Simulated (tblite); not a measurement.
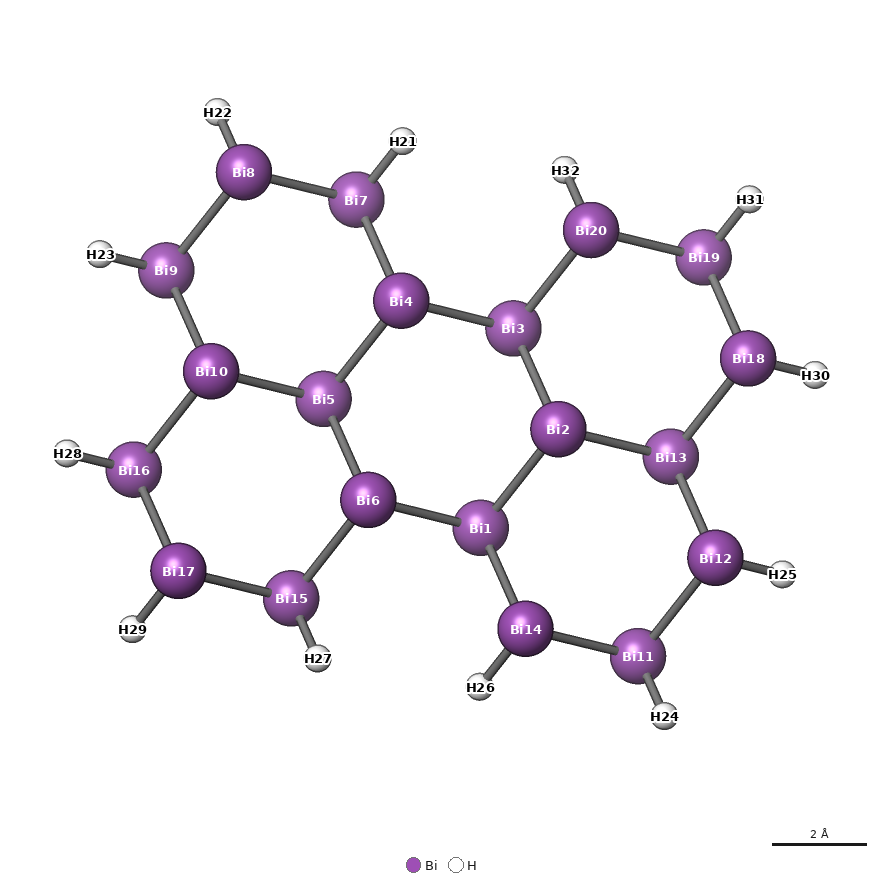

The atoms are numbered. Geometry: a distorted geometry made from a computed force field structure, not a minimum.

Describe the coordination of atom 9.

Bi9 has 3 neighbours (Bi8 at 3.05, Bi10 at 3.05, H23 at 1.81 Å); the arrangement is trigonal pyramidal.

Describe the coordination of atom 7.

Bi7 has 3 neighbours (Bi4 at 3.05, Bi8 at 3.05, H21 at 1.82 Å); the arrangement is trigonal pyramidal.

Describe the coordination of atom 8.

Bi8 has 3 neighbours (Bi7 at 3.05, Bi9 at 3.05, H22 at 1.81 Å); the arrangement is trigonal pyramidal.

Describe the coordination of atom 10.

Bi10 has 3 neighbours (Bi5 at 3.05, Bi9 at 3.05, Bi16 at 3.05 Å); the arrangement is trigonal pyramidal.

What is the dihedral angle Bi14–Bi1–Bi6–Bi5?

180° in size, that is anti.

Cost: the GFN2-xTB geometry optimisation behind this (32 atoms in its input) took 0.9 s of wall time on 2 threads of Arm Neoverse N1, with a peak memory of 0.16 GiB. The host was shared with other jobs.
